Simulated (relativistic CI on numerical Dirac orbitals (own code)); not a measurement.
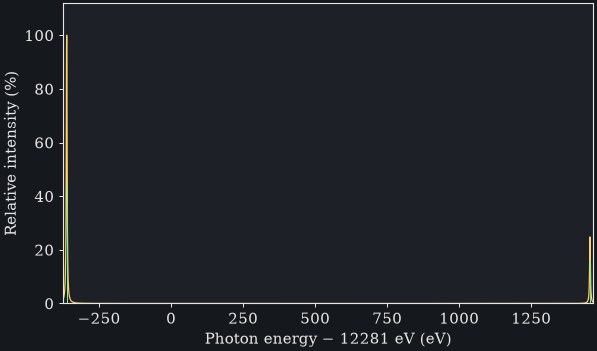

L₂,₃ X-ray absorption of Au IV (Au³⁺), [Xe] 4f¹⁴ 5d⁸, in a field of D3d symmetry with 10Dq = 44,450, Dσ = 10, Dτ = 20 cm⁻¹. Sticks are the strongest transitions, on a scale of their own. Multiplet model: relativistic Dirac–Coulomb–Breit theory, one configuration a step, Slater integrals scaled by 0.7, 300 K, Voigt broadening (Lorentzian 3 eV, Gaussian 1 eV full widths), computed with a radial Dirac CI code.

Q: Give the peaks, the centroid and the ground-state spin.

A: The main maxima lie at 11918.4 eV (100) and 13734.8 eV (25), heights in % of the largest; the centroid is at 12281.0 eV. The lower edge holds 0.80 of the intensity (branching ratio, edges parted at 12830 eV), and the core spin-orbit splitting of the orbitals is 1850 eV. The ground state has S = 0.99.

Known limits: free-ion energies, so absolute edge positions are off by a few eV from solids.
